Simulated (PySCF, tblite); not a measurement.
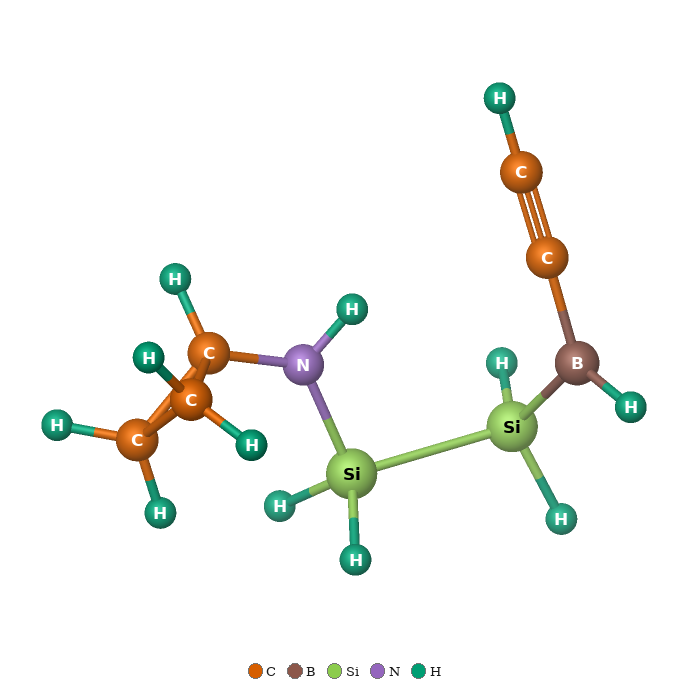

Ball-and-stick drawing of a structure. Multiple sticks mark multiple bonds (one Kekulé form).

Computed geometry: GFN2-xTB optimisation. A GFN2-xTB frequency run at this geometry shows a minimum.

Description:

It has 21 atoms: 5 carbon, 12 hydrogen, 1 boron, 1 nitrogen and 2 silicon (C₅H₁₂BNSi₂). SMILES: `C#CB[SiH2][SiH2]NC1CC1`. Independent rings (smallest set): 1 of 3 members. Among its groups: alkyne, Si–H bond, Si–N bond, B–H bond. This geometry has C1 symmetry. Coordination, clear cases only: 2 C linear; 1 B trigonal planar; 2 Si tetrahedral.

More results for the same structure follow; atom numbers are the same in all pictures, views and colours differ.

Ring current

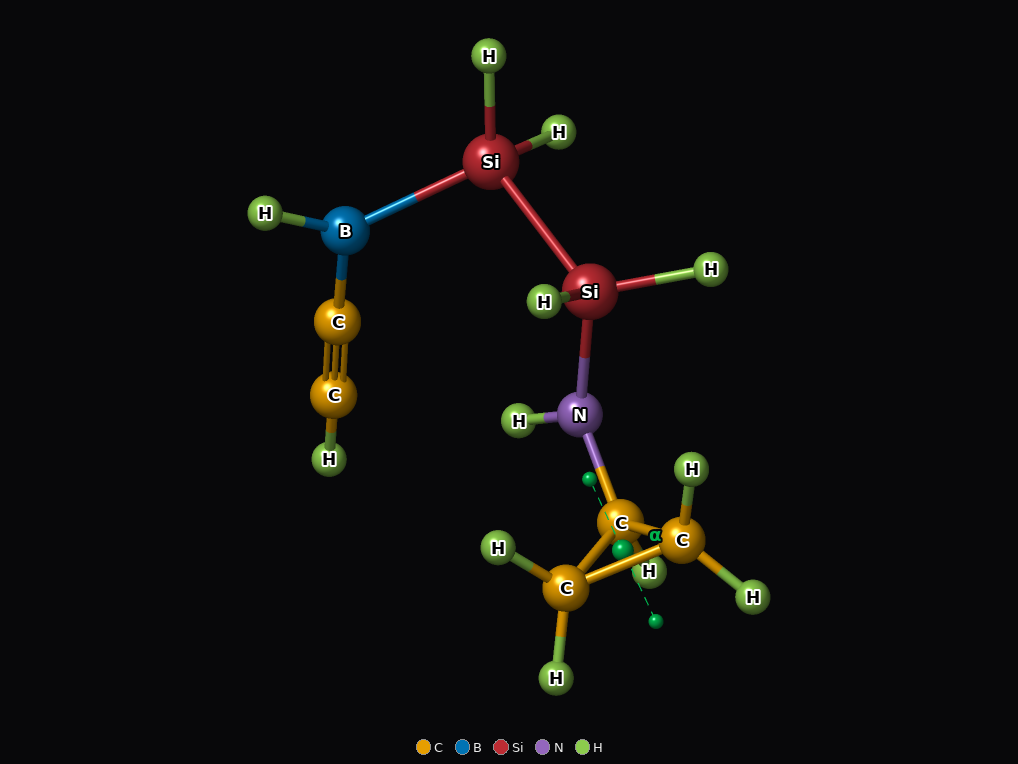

The small points mark where nucleus-independent chemical shifts (NICS) were computed: at the centre of each lettered ring and 1 Å above and below it. A GFN2-xTB frequency run at this geometry shows a minimum. Level of theory: GIAO PBE0/pcSseg-1 NMR shielding, non-relativistic, gas phase (PySCF 2.14.0).

Give NICS(0), NICS(1) and the out-of-plane component NICS(1)zz for each ring (means of the two sides).

```csv
ring,members,NICS(0),NICS(1),NICS(1)zz
α,C3,−41.9,−8.5,−22.1
```

Values in ppm.

Charges

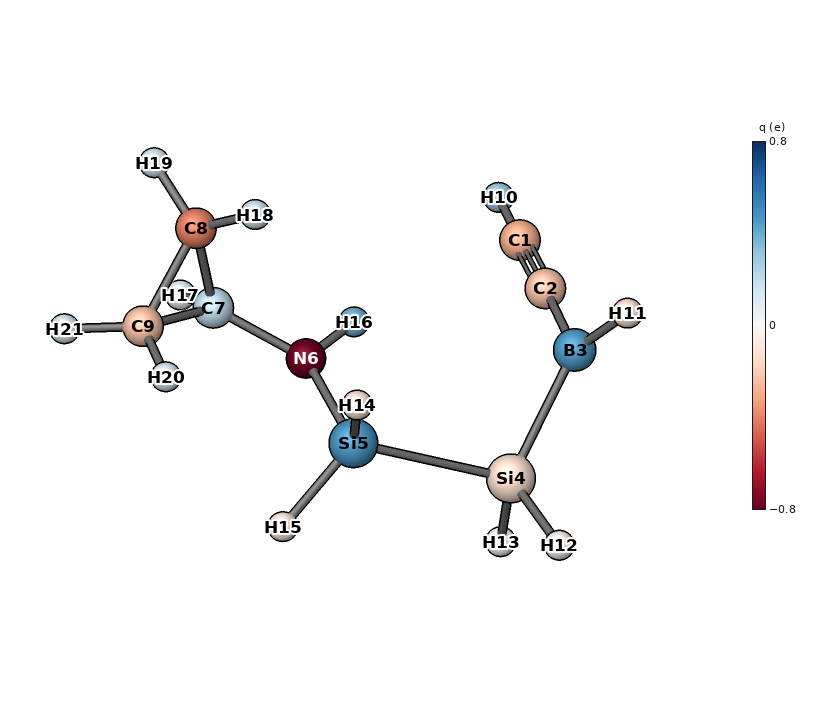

Atoms are coloured by their ESP-fitted charges. A GFN2-xTB frequency run at this geometry shows a minimum. Method: PBE0/pcSseg-1, gas phase (PySCF 2.14.0).

Give the ESP-fitted charges atom by atom.

```tsv
atom	value (e)
C1	−0.28
C2	−0.23
B3	0.45
Si4	−0.13
Si5	0.46
N6	−0.78
C7	0.20
C8	−0.40
C9	−0.24
H10	0.30
H11	−0.13
H12	−0.04
H13	−0.01
H14	−0.11
H15	−0.09
H16	0.38
H17	0.08
H18	0.17
H19	0.15
H20	0.13
H21	0.12
```

Quadrupole coupling

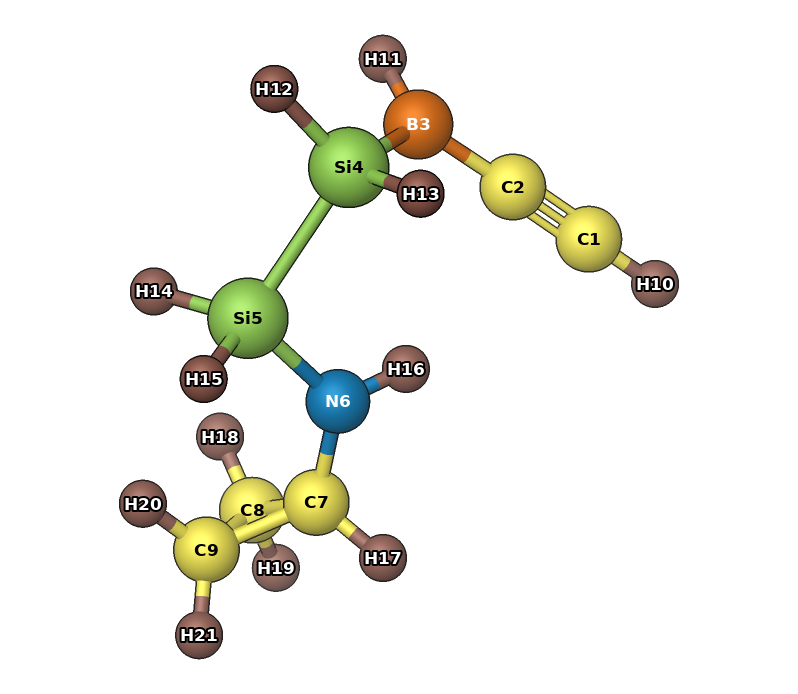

A GFN2-xTB frequency run at this geometry shows a minimum. Electric field gradients from the ground-state density, PBE0/pcSseg-1 (PySCF 2.14.0), non-relativistic apart from any core potentials.

Give the largest field-gradient component, the quadrupole coupling constant and the asymmetry for 11B at B3 (Q = 40.59 mb), 14N at N6 (Q = 20.44 mb), 2H at H10 (Q = 2.86 mb), 2H at H11 (Q = 2.86 mb), 2H at H12 (Q = 2.86 mb), 2H at H13 (Q = 2.86 mb).

```json
{"atom": "B3", "V_zz (a.u.)": "0.558", "e²qQ/h (MHz)": "5.33", "η": "0.11"}
{"atom": "N6", "V_zz (a.u.)": "−1.051", "e²qQ/h (MHz)": "−5.05", "η": "0.33"}
{"atom": "H10", "V_zz (a.u.)": "0.386", "e²qQ/h (MHz)": "0.260", "η": "0.05"}
{"atom": "H11", "V_zz (a.u.)": "0.237", "e²qQ/h (MHz)": "0.159", "η": "0.11"}
{"atom": "H12", "V_zz (a.u.)": "0.159", "e²qQ/h (MHz)": "0.107", "η": "0.01"}
{"atom": "H13", "V_zz (a.u.)": "0.160", "e²qQ/h (MHz)": "0.107", "η": "0.02"}
```

The geometry is semi-empirical. Around B, Si such bond lengths and angles can be off by a tenth of an ångström or more and by several degrees, and values that hang on the shape move with them.

Wall time with 21 atoms in the input: PBE0/pcSseg-1 NMR shielding in PySCF, 65 s, on one thread of Arm Neoverse V2. Time covers all that its run computed. The hosts were shared, so the times are rough.
